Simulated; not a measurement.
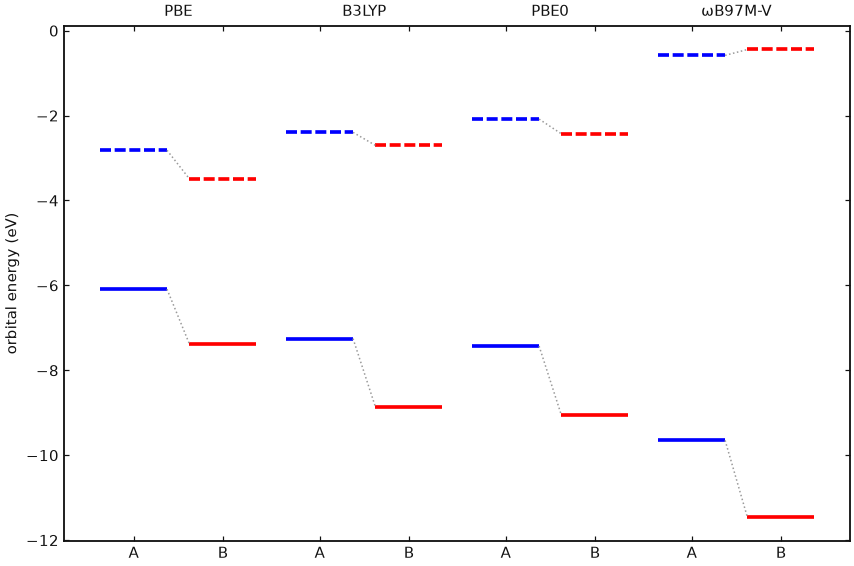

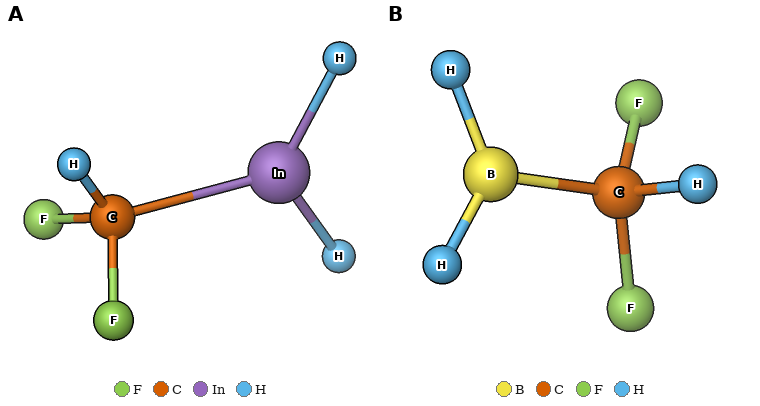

One change: A, CH₃F₂In (SMILES F[CH](F)[InH2]), becomes B, CH₃BF₂ (SMILES BC(F)F). InH₂ on C is replaced by BH₂. HOMO (solid) and LUMO (dashed) computed in def2-TZVPP at PBE0-D4/def2-TZVP geometries, both minima by their frequencies, gas phase.

What does the change do to HOMO and LUMO?

Answer. PBE: the HOMO falls by 1.29 eV, the LUMO falls by 0.67 eV, and the separation goes from 3.27 to 3.89 eV. B3LYP: the HOMO falls by 1.60 eV, the LUMO falls by 0.31 eV, and the separation goes from 4.86 to 6.16 eV. PBE0: the HOMO falls by 1.63 eV, the LUMO falls by 0.35 eV, and the separation goes from 5.35 to 6.63 eV. ωB97M-V: the HOMO falls by 1.81 eV, the LUMO rises by 0.14 eV, and the separation goes from 9.07 to 11.02 eV.

Do the functionals agree on the effect?

Answer. Not on every direction; the HOMO shift lies between −1.81 and −1.29 eV and the LUMO shift between −0.67 and 0.14 eV, while the separations themselves differ by up to 7.1 eV between functionals.

Note: core potentials past krypton; spin-orbit coupling is left out, and with In it can shift these values.
